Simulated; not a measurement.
## From LDA to G0W0: ZnCdTeSe (zincblende [001] superlattice) (Pmm2)

How far does one-shot GW move the LDA gap of ZnCdTeSe (zincblende [001] superlattice) (Pmm2)?

Calculated with an electronic-structure code; LDA, then G0W0 on it, plane waves, PAW.

The structure was built from a prototype and need not be the compound's stable phase.

**1. Starting point**

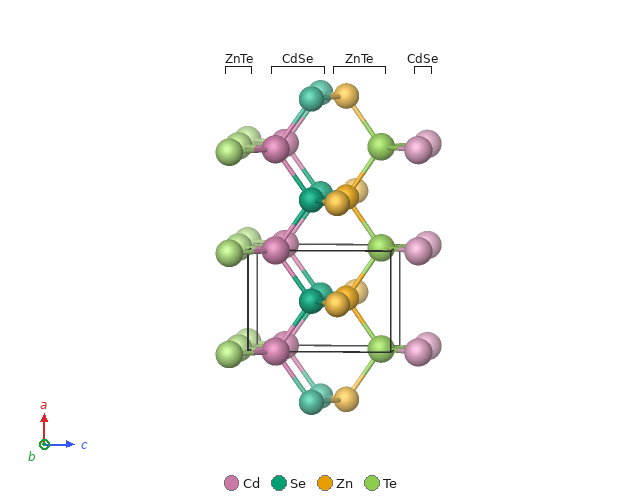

The cell as given, from the side, with the c axis across the page (cadmium pink, selenium teal, zinc orange, tellurium green). 2×1×1 cells are drawn. Some periodic images of atoms are drawn too.

The structure was relaxed with LDA. The runs that relaxed it are not among those shown. Spin-orbit coupling is left out unless a step names it. The default PAW set here is soft_2. Its files were made with PBE.

**2. The LDA band structure**

Levels along a band path and on the mesh show where this functional puts the band edges.

This step: DFT, LDA, plane waves, PAW.

File input.yaml:

```yaml
crystal:
  lattice:
    - [4.2553829614, 0.0, 0.0]
    - [0.0, 4.2068412928, 0.0]
    - [0.0, 0.0, 6.0177890768]
  atoms:
    - { symbol: Cd, position: [0.0, 0.0, 0.1438951984] }
    - { symbol: Se, position: [0.5, 0.0, 0.3947732569] }
    - { symbol: Zn, position: [0.5, 0.5, 0.6081278725] }
    - { symbol: Te, position: [0.0, 0.5, 0.8515535116] }
kpoints:
  mp_grid: { grid: [6, 6, 4] }
  band_path:
    path:
      - [[0.0, 0.0, 0.0], [0.5, 0.0, 0.0], [0.5, 0.5, 0.0], [0.0, 0.5, 0.0], [0.0, 0.0, 0.0], [0.0, 0.0, 0.5], [0.5, 0.0, 0.5], [0.5, 0.5, 0.5], [0.0, 0.5, 0.5], [0.0, 0.0, 0.5]]
      - [[0.5, 0.0, 0.0], [0.5, 0.0, 0.5]]
      - [[0.0, 0.5, 0.0], [0.0, 0.5, 0.5]]
      - [[0.5, 0.5, 0.0], [0.5, 0.5, 0.5]]
    npoints: 10
hamiltonian:
  xc: lda
scf:
  occupations: { method: fermi_dirac, width: 0.02 }
  n_extra_bands: 5
output:
  eigenvalues: true
  write_density: true
  write_potential: true
  elf: true
  volumetric_format: npy
```

Started as:

```sh
$ dft run input.yaml --threads 3 --pin off --max-ram 92160MiB --backend cuda --events-out ev --progress --plain --runs-dir out --devices 1 --max-vram 13GiB
```

Numbers of over 12 decimals in the logs are rounded to 6 here.

The log of the run:

```text
scf.n_extra_bands = 5 over 32 filled bands (N_el = 64.0): the run solves 37 bands
GPUs: using 1 of 1 available (devices: 1).
Engine: dft, x86_64-unknown-linux-gnu
Pseudopotentials: kind: paw
Pseudopotential: Cd, paw, valence charge 20, recommended cutoff 420 eV (normal), Cd.paw
Pseudopotential: Se, paw, valence charge 16, recommended cutoff 420 eV (normal), Se.paw
Pseudopotential: Zn, paw, valence charge 12, recommended cutoff 420 eV (normal), Zn.paw
Pseudopotential: Te, paw, valence charge 16, recommended cutoff 420 eV (normal), Te.paw
Functional definition: SPW92
  exchange = slater_x
  correlation = pw_c
device memory: the entry about to start is reckoned to put 3.0 GiB on a device that reports 38.4 GiB free (of which the cap on the GPU budget leaves the run 13.0 GiB)
GPU FFT provider: cuFFT
GPU libraries: cuBLAS 13.8.2, cuFFT 12.4.0, cuSOLVER 12.3.4
Crystal: 4 atoms, lattice volume = 107.729 Å³
Basis set: ecut = 420 eV, 2113 PW (Γ)
Bands: 37, of which v1, the nominal top of the filled ones, is band 32 counted from 1 (31 counted from 0)
Symmetry: 4 space group operations
Space group: Pmm2 (ITA 25), of the structure as read, at distance tolerance 4.8e-5 Å
k-points: 48 of 144 (time reversal used)
Non-local potential: Cd, projectors of the file, l = 0: 3, l = 1: 2, l = 2: 2, l = 3: 1
Non-local potential: Se, projectors of the file, l = 0: 2, l = 1: 2, l = 2: 3, l = 3: 1
Non-local potential: Zn, projectors of the file, l = 0: 2, l = 1: 2, l = 2: 3, l = 3: 1
Non-local potential: Te, projectors of the file, l = 0: 2, l = 1: 2, l = 2: 2, l = 3: 2
PAW form: soft (Blöchl's): semilocal exchange-correlation on the pseudo side does not see the compensation charge
PAW frozen core: Cd, regenerated for the run's functional, and the local potential with it (the file was generated under x = pbe(κ = 0.804, μ = 0.219515), c = pbe(β = 0.066725))
PAW frozen core: Se, regenerated for the run's functional, and the local potential with it (the file was generated under x = pbe(κ = 0.804, μ = 0.219515), c = pbe(β = 0.066725))
PAW frozen core: Zn, regenerated for the run's functional, and the local potential with it (the file was generated under x = pbe(κ = 0.804, μ = 0.219515), c = pbe(β = 0.066725))
PAW frozen core: Te, regenerated for the run's functional, and the local potential with it (the file was generated under x = pbe(κ = 0.804, μ = 0.219515), c = pbe(β = 0.066725))
PAW one-centre angular grid: Cd, 590 points (default); XC on 64 Gauss nodes
PAW one-centre angular grid: Se, 590 points (default); XC on 64 Gauss nodes
PAW one-centre angular grid: Zn, 590 points (default); XC on 64 Gauss nodes
PAW one-centre angular grid: Te, 590 points (default); XC on 64 Gauss nodes
Initial density: superposition of atomic densities (neutral atoms: chi_scale 0, normalization atom), corrected by the library's trained network
Initial wavefunctions: pseudopotential atomic-orbital guess
GPU buffer pool allocated for 40500 grid points (all kernels)
GPU transforms: local potential and band sums: pruned to the plane-wave sphere, on 30×30×45
Functional: x = slater, c = lda
SCF iter   1: F=—  HF=-23576.453450 eV  |F-HF|=—  |Δ(HF+E_count)|=         —  Δρ=6.01e-3  dr2=2.58e-2  ethr=1.77e-3  ⟨swp⟩=6.9  Hψ=7016  notcnv=0
preconditioner: auto → Resta (q_TF=auto, 2.501 Å⁻¹)  ε∞=5.1  [insulator: Δε(μ)=0.453 eV  Ē_g=10.571 eV  σ=0.020 eV  W_gap=1.00  n_scr=28 (ndim 8)  ℏωp=21.5 eV  f_vac=0.140  D(μ)=0.00/eV (n_scr^D=0)  ε∞_Penn≈5.1]
SCF iter   2: F=—  HF=-23576.445602 eV  |F-HF|=—  |Δ(HF+E_count)|=   7.85e-3  Δρ=2.57e-3  dr2=5.16e-3  ethr=4.04e-5  ⟨swp⟩=2.1  Hψ=3191  notcnv=0  defer=24
SCF iter   3: F=—  HF=-23576.445058 eV  |F-HF|=—  |Δ(HF+E_count)|=   5.44e-4  Δρ=1.10e-3  dr2=8.50e-4  ethr=8.06e-6  ⟨swp⟩=2.0  Hψ=2503  notcnv=0  defer=24
SCF iter   4: F=—  HF=-23576.445263 eV  |F-HF|=—  |Δ(HF+E_count)|=   2.05e-4  Δρ=5.01e-4  dr2=2.11e-4  ethr=1.33e-6  ⟨swp⟩=2.0  Hψ=2360  notcnv=0  defer=24
SCF iter   5: F=—  HF=-23576.445034 eV  |F-HF|=—  |Δ(HF+E_count)|=   2.29e-4  Δρ=1.28e-4  dr2=2.42e-5  ethr=3.30e-7  ⟨swp⟩=2.0  Hψ=2261  notcnv=0  defer=24
SCF iter   6: F=—  HF=-23576.445843 eV  |F-HF|=—  |Δ(HF+E_count)|=   8.09e-4  Δρ=4.68e-5  dr2=3.21e-6  ethr=3.78e-8  ⟨swp⟩=3.0  Hψ=3130  notcnv=0  defer=24
SCF iter   7: F=—  HF=-23576.445844 eV  |F-HF|=—  |Δ(HF+E_count)|=   1.02e-6  Δρ=1.39e-5  dr2=3.28e-7  ethr=5.02e-9  ⟨swp⟩=2.0  Hψ=3086  notcnv=0  defer=24
SCF iter   8: F=-23576.445844 eV  HF=-23576.445844 eV  |F-HF|=5.28e-9  |Δ(HF+E_count)|=   1.40e-8  Δρ=5.46e-6  dr2=4.54e-8  ethr=1.56e-10  ⟨swp⟩=5.6  Hψ=5469  notcnv=0
SCF 1 converged in 8 iterations: F = -23576.445844 eV  dr2 = 4.54e-8
  greatest PAW one-centre occupation: 1.000 electrons in one spin orbital (limit 2), on the Cd atom at site 0 (counted from 0), in its partial waves of l = 0
device memory: the entry about to start is reckoned to put 1.8 GiB on a device that reports 34.9 GiB free (of which the cap on the GPU budget leaves the run 13.0 GiB)
NSCF: frozen V_eff on 124 k-points
SCF converged after 8 iterations
Free energy (F): -23576.445844 eV
Harris-Foulkes:  -23576.445844 eV  (|F-HF|=5.28e-9)
Internal energy: -23576.445844 eV  (E = F + TS)
E sigma→0 (E₀):  -23576.445844 eV
Entropy (-TS):   -0.000000 eV (-0.000 meV/atom)
Fermi energy:    8.035307 eV
--- Per-component energies (eV) ---
  E_band       = -1152.576059
  E_kinetic    = 939.457215
  E_local      = -9643.105519  (includes V_loc(G=0)·N_el)
  E_nonlocal   = -236.308601
  E_hartree    = 4687.680619
  E_xc         = -539.096465
  E_vxc        = -479.119376  (∫ρ·V_xc dr)
  E_paw        = -12040.915292  (= ΣΔE_a)
  E_vpaw       = -1108.868554  (= ΣTr[D̂ρ^β])
  E_aug_tail   = -0.001111  (compensation charges beyond the density's cutoff)
  E_ewald      = -6749.376423
  E_core_change = 5.219734  (= ΣΔE_core)
  E_smearing   = -0.000000  (= −TS)
  E_closure    = -0.000000  (closes the sum)
  Σ components = -23576.445844   (vs F -23576.445844, Δ=0.00e0)
--- Band table (eV; the first three rows and the last of 48) ---
  k-point 0: bands = [... 28 lower, 5.3218, 7.4487, 7.6208, 7.7962, 8.2728, 10.2537, 10.5541, 12.6508, ... 1 higher]
  k-point 1: bands = [... 28 lower, 5.5540, 6.1421, 7.1962, 7.4385, 9.5771, 10.3859, 10.8893, 12.0447, ... 1 higher]
  k-point 2: bands = [... 28 lower, 5.7046, 5.9731, 6.6114, 7.0352, 10.4374, 10.6898, 11.1362, 11.6166, ... 1 higher]
  k-point 47: bands = [... 28 lower, 4.7488, 4.8442, 4.9823, 5.0859, 12.2269, 12.2623, 12.4679, 12.7771, ... 1 higher]
```

Wall time 7 s (1 × NVIDIA H100 80GB HBM3 (shared by 6 runs) with 3 threads of AMD EPYC 7R13 (Zen 3), shared host); peak memory 1 GiB; 12 s of CPU time.

This step gave:

- filled bands: 32
- gap: 0.4766 eV
- valence top at: Γ
- conduction bottom at: Γ
- least direct gap: 0.4766 eV

Over mesh and path the gap is 0.477 eV, direct, at k = Γ.

The electronic bands at the labelled points (eV, zero at the top of the highest nominally filled band):

```csv
point,band 29,band 30,band 31,band 32,band 33,band 34,band 35,band 36
Γ,-2.47,-0.35,-0.18,0.00,0.48,2.46,2.76,4.85
X,-2.90,-2.59,-1.79,-0.41,2.59,3.99,4.84,5.05
S,-2.62,-2.46,-2.25,-2.10,2.22,2.38,2.42,2.95
Y,-2.92,-2.50,-1.40,-0.93,3.26,3.26,4.93,4.94
Γ,-2.47,-0.35,-0.18,0.00,0.48,2.46,2.76,4.85
Z,-2.09,-1.82,-1.18,-0.76,2.64,2.89,3.34,3.82
U,-1.78,-1.16,-1.06,-0.32,1.27,2.35,5.07,5.43
R,-3.05,-2.95,-2.81,-2.71,4.43,4.47,4.67,4.98
T,-1.35,-1.17,-1.00,-0.90,1.38,2.05,5.19,5.33
Z,-2.09,-1.82,-1.18,-0.76,2.64,2.89,3.34,3.82
jump to X,-2.90,-2.59,-1.79,-0.41,2.59,3.99,4.84,5.05
U,-1.78,-1.16,-1.06,-0.32,1.27,2.35,5.07,5.43
jump to Y,-2.92,-2.50,-1.40,-0.93,3.26,3.26,4.93,4.94
T,-1.35,-1.17,-1.00,-0.90,1.38,2.05,5.19,5.33
jump to S,-2.62,-2.46,-2.25,-2.10,2.22,2.38,2.42,2.95
R,-3.05,-2.95,-2.81,-2.71,4.43,4.47,4.67,4.98
```

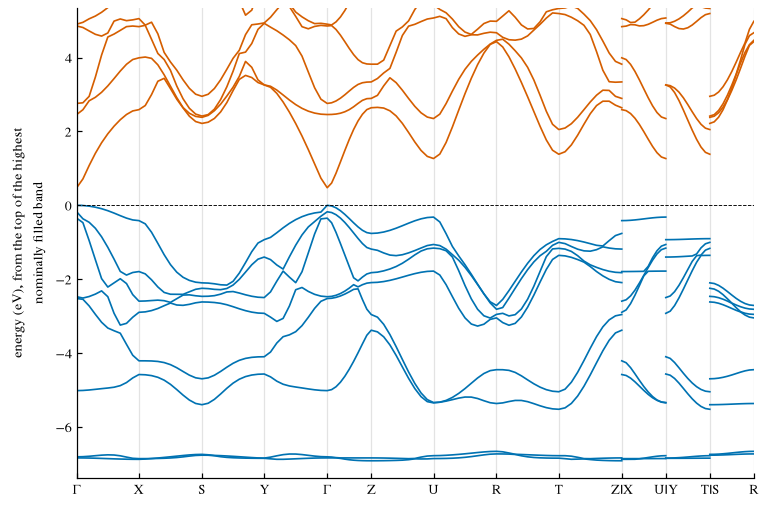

Electronic bands along the path; lines of filled and empty bands in two colours.

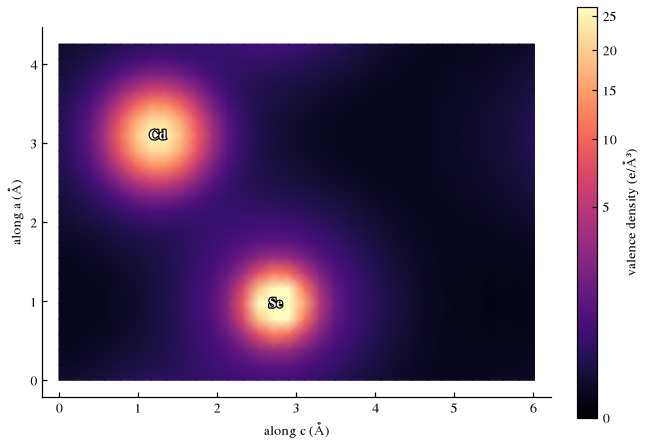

Valence density in the ca plane at fractional y = 0.000, with atoms of Cd and Se within 0.2 Å of it. It is the smooth field of the valence electrons, not physical close to the nuclei. The map starts off the cell's origin, so that atoms lie inside it. The colour scale is stretched toward low values.

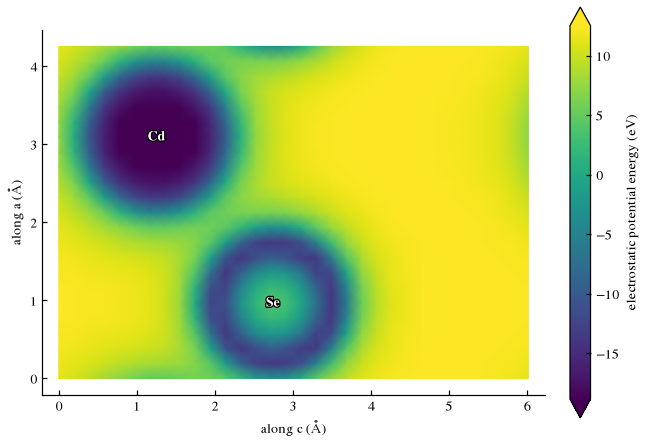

Electrostatic potential energy in the ca plane at fractional y = 0.000, with atoms of Cd and Se within 0.2 Å of it. With pseudopotentials it is smooth inside the atoms' cores, unlike the true potential. The map starts off the cell's origin, so that atoms lie inside it.

(Continued in part 2 of 2.)

[Paths, hosts, dates, memory and timing lines, banners, echoed tables and standing remarks are left out of the program output.]

[Logs are printed without paths, hosts, clocks, repeated set-up lines and the standing remarks that a program may print on its own settings, such as how far it seeks lower states.]

[Runs of the session that timed out or met a known fault of the program may be left out.]

[Cells called generated may have been cut or substituted from an entry of the Crystallography Open Database or the Materials Project.]

[Hosts, paths, dates, database ids (printed as entryN), source tags and the programs' standing remarks are cut or masked in the printed files.]

[Where an RPA ε∞ is given, it is that of the G0W0 mesh and is not shown converged in it. Names of k-points follow the symmetry that the program found, which can be lower than the space group named. Band edges on a path are those of the sampled points; other points can move an edge, and change direct to indirect where valleys lie close.]

[Hybrid gaps are those of their k-mesh and are not shown converged in it.]
